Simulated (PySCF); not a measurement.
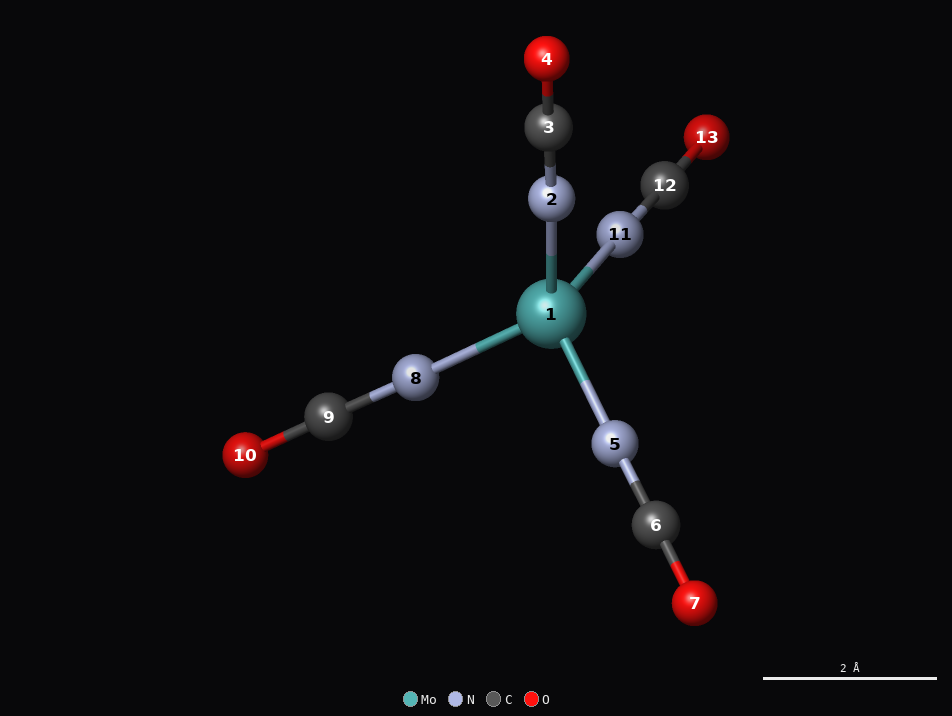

Numbered structure. Charge 0, singlet. Computed geometry: PBE0-D3(BJ)/def2-SVP optimisation. No frequency run is at hand to confirm it as a minimum.

Which atoms are bonded, and how long are the bonds?

| bond | length (Å) |
| --- | --- |
| Mo1–N2 | 1.908 |
| Mo1–N5 | 1.908 |
| Mo1–N8 | 1.907 |
| Mo1–N11 | 1.909 |
| N2–C3 | 1.210 |
| C3–O4 | 1.166 |
| N5–C6 | 1.210 |
| C6–O7 | 1.166 |
| N8–C9 | 1.209 |
| C9–O10 | 1.166 |
| N11–C12 | 1.210 |
| C12–O13 | 1.166 |

Run time: the PBE0-D3(BJ)/def2-SVP geometry optimisation behind this (13 atoms in its input) took 18 min on one thread of Intel Xeon at 2.7 GHz, with a peak memory of 0.98 GiB. The host was shared with other jobs, which can slow a run.
